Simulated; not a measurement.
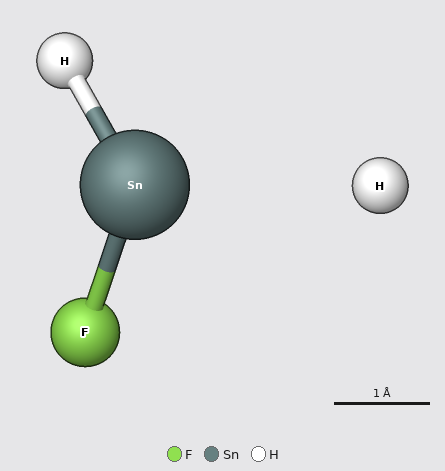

**Figure 1.** The input geometry (ball-and-stick view, seen at a tilt). Sticks mark near contacts.

Run report: SnH2F, single-point calculation

The run: single-point calculation of SnH2F, multiplicity 2. Method and program: CCSDTQ/STO-3G, UHF.

A bond length was changed on purpose from its optimised value. The run did not end well.

Input
```yaml
crystal:
  periodic: [false, false, false]
  atoms:
    - {symbol: F, position_ang: [-1.736298, -1.024193, 0.764899]}
    - {symbol: Sn, position_ang: [-0.155398, -1.076393, -0.344101]}
    - {symbol: H, position_ang: [1.000402, -1.888593, 0.648299]}
    - {symbol: H, position_ang: [0.395700, 1.426200, -0.716700]}
basis:
  gaussian:
    orbitals: STO-3G
magnetization:
  spin_polarized: true
  initial_magnetization: 1
correlation:
  method: ccsdtq
  frozen_orbitals: {F: 1, H: 0, Sn: 18}
accuracy: high
scf:
  omitted_lower_state_checks: [cluster_reference, increment]
```

Run as:
```bash
dft run molecule.yaml --threads 1 --pin off --max-ram 2610MiB --events-out events.jsonl --progress --plain --runs-dir runs
```

Output
```
Functional definition: HF
  name "HF"
  exchange = exact_x
  correlation = 0
these checks for a lower state are left out or cut short: cluster_reference, increment
610 factors; integrals over basis functions are off by at most 4.8e-9 eV
mean field evaluation 1: about -164961.2490 eV, gradient 1.3e1 eV
mean field evaluation 2: about -164961.2999 eV, gradient 1.3e1 eV
mean field evaluation 4: about -164964.2376 eV, gradient 3.0e0 eV
mean field evaluation 8: about -164964.8227 eV, gradient 1.1e-1 eV
mean field evaluation 16: about -164964.8126 eV, gradient 3.3e-8 eV
mean field -164964.81257195 eV, -6062.3450448533 hartree, gradient 3.3e-8 eV, S^2 1.093154; 2 other end points of the search recorded, 0 dependent functions left out
19 core orbitals not correlated: weight in the atoms' cores, before any rotation towards them, 1.000 or more for the frozen orbitals, at most 0.000 for the correlated occupied ones
reference -164964.81257195 eV, -6062.3450448533 hartree; 12, 11 occupied and 3, 4 virtual orbitals, 610 factors
second order -1.17428917 eV of doubles, -0.00000000 eV of singles
cycle   1  -1.37904405 eV  change   -2.0e-1 eV  update   1.0e-1
cycle   2  -1.59585076 eV  change   -2.2e-1 eV  update   7.0e-2
cycle   3  -1.80953529 eV  change   -2.1e-1 eV  update   5.0e-2
cycle   4  -1.90014490 eV  change   -9.1e-2 eV  update   3.7e-2
cycle   5  -1.99070227 eV  change   -9.1e-2 eV  update   3.6e-2
cycle   6  -2.03901739 eV  change   -4.8e-2 eV  update   3.9e-2
cycle   7  -2.11378903 eV  change   -7.5e-2 eV  update   1.9e-2
cycle   8  -2.12840695 eV  change   -1.5e-2 eV  update   2.6e-2
cycle   9  -2.13792961 eV  change   -9.5e-3 eV  update   1.4e-2
cycle  10  -2.16466645 eV  change   -2.7e-2 eV  update   1.4e-2
```

What the run reported

- outcome: stopped at the time limit
- hardware: 1 thread of Arm Neoverse V2, 24 GiB of memory available, shared host
- wall time: 2.3 min
- peak memory: 1.3 GiB

The run was cut off by its time limit, so the output is incomplete.
